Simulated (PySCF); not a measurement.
Input file:

```
{"job": {"kind": "nmr", "xc": "PBE0", "basis": "pcSseg-1"}, "charge": 0, "multiplicity": 1}
N      0.184203    -1.671013    -2.638617
C     -0.422878    -1.498956    -1.678679
C     -1.133359    -1.248146    -0.488503
Si    -2.099678     0.427775    -0.404866
C     -1.225549     0.740988     1.270405
Si    -0.053987    -0.764503     1.054809
C      1.740081    -0.357219     0.614167
Si     2.023615     1.143014    -0.525770
H     -1.778244    -2.103219    -0.284185
H     -1.730527     1.358940    -1.466802
H     -3.551398     0.237725    -0.350264
H     -1.891679     0.647078     2.124114
H     -0.736762     1.706018     1.365150
H     -0.141782    -1.782276     2.115779
H      2.172548    -1.233733     0.131956
H      2.302277    -0.208866     1.535581
H      1.564601     2.356034     0.164959
H      1.303424     0.987945    -1.785044
H      3.465290     1.271665    -0.761650
```

Command:

```sh
OMP_NUM_THREADS=1 python probes_run.py task.json out
```

Geometry: GFN2-xTB.

All numbers below come from PBE0/pcSseg-1, SCF density, gas phase, non-relativistic in PySCF.

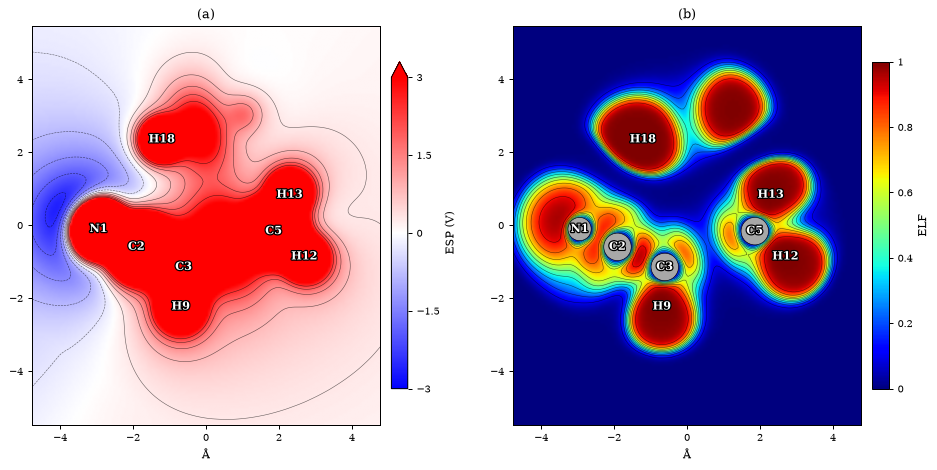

C$_{4}$H$_{11}$NSi$_{3}$. (a) electrostatic potential; (b) electron localisation function on the plane of atoms C2, C3 and H9. Grey discs cover the atomic cores in the ELF map.

Q: Describe what can be read from this map.

A: The section cuts through N, C and H sites.
C–N (1.15 Å): the ELF peaks at about 0.85 between the atoms (a short, multiple covalent bond).
C–C (1.41 Å): the ELF peaks at about 0.95 between the atoms (a covalent bond).
C–H (1.09 Å): the ELF climbs to about 1 towards the hydrogen, as it does in any bond to H; an ordinary covalent bond to hydrogen.
The ELF also peaks beside N1, away from the bonds: lone-pair regions.
Outside the dense part of the molecule the potential is most negative (−2.6 V) near N1.

Time and hardware: the PBE0/pcSseg-1 NMR shielding run behind this (19 atoms in its input) took 2.9 min of wall time on one thread of Intel Xeon at 2.5 GHz, with a peak memory of 1 GiB. The host was shared with other jobs.
